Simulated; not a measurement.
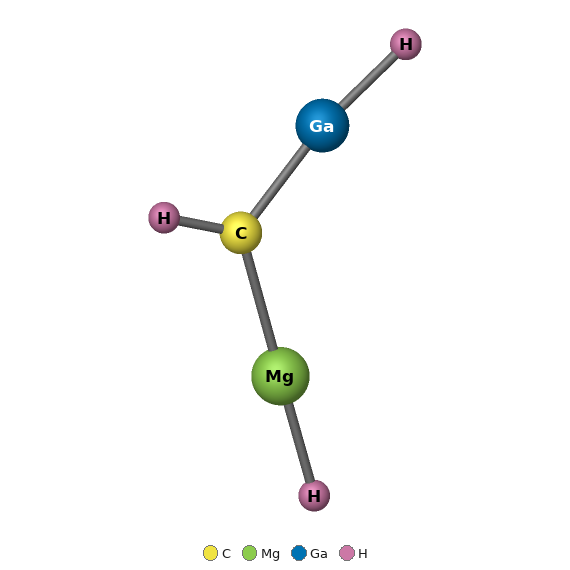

Simulated data, not a measurement (program: the program).

Rendered structure (ball-and-stick style).

What is the molecular formula?

Answer. CH₃GaMg, 6 atoms: 1 carbon, 3 hydrogen, 1 gallium and 1 magnesium.

Count the bonded pairs by element.

Answer. 1 C–Mg, 1 C–H, 1 Mg–H, 1 C–Ga, 1 Ga–H. Sticks follow a distance rule.

Cost: the run behind this (6 atoms in its input) took 20 s on 2 threads of Arm Neoverse V2. The host was shared, so the time is rough. The program was a development build.
